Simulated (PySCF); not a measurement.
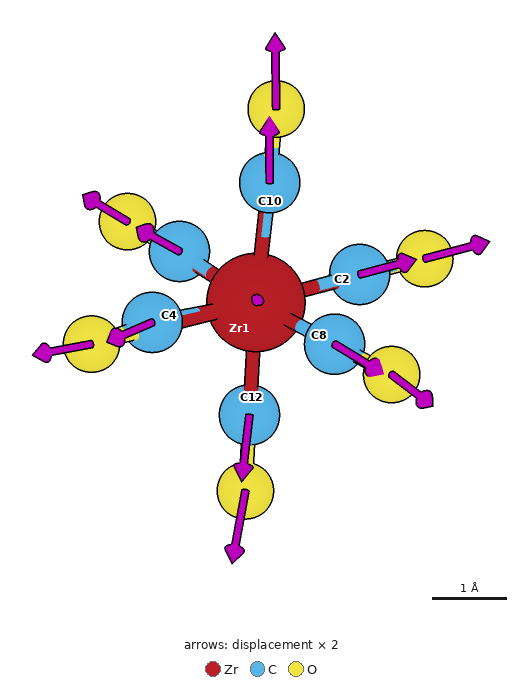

This is a relaxation of ZrC6O6 (charge −2). The starting structure is drawn; purple arrows show the displacements, 2 times their true length. The two geometries are superimposed by the best rigid fit.

A ball-and-stick model, seen face on.

The start comes from GFN2-xTB. Its atoms were then displaced at random by about 0.03 Å.

Computed with PySCF 2.14.0, density-fitted response routines, PBE0-D3(BJ)/def2-SVP geometry optimisation, gas phase. 

> What happened in the run?

The energy falls by 2089.2 kJ/mol in 23 geometry steps. The largest move after the best rigid fit is that of an O atom, 0.60 Å. By element the largest moves are O 0.60 Å, C 0.53 Å, Zr 0.09 Å. Among the contacts that change: O–Zr 2.742 → 3.400 Å, O–Zr 2.811 → 3.398 Å, C–Zr 1.660 → 2.228 Å, O–Zr 2.892 → 3.399 Å. Bond angles that change, for instance: Zr–C–O 172.2° → 179.8°, C–Zr–C 173.6° → 179.7°, C–Zr–C 84.8° → 90.2°.

Limits of the set-up: the basis has no diffuse functions, which an anion needs.

The PBE0-D3(BJ)/def2-SVP geometry optimisation behind this (13 atoms in its input) took 22 min on one thread of AMD EPYC, with a peak memory of 1.2 GiB. The host was shared, so the time is rough.
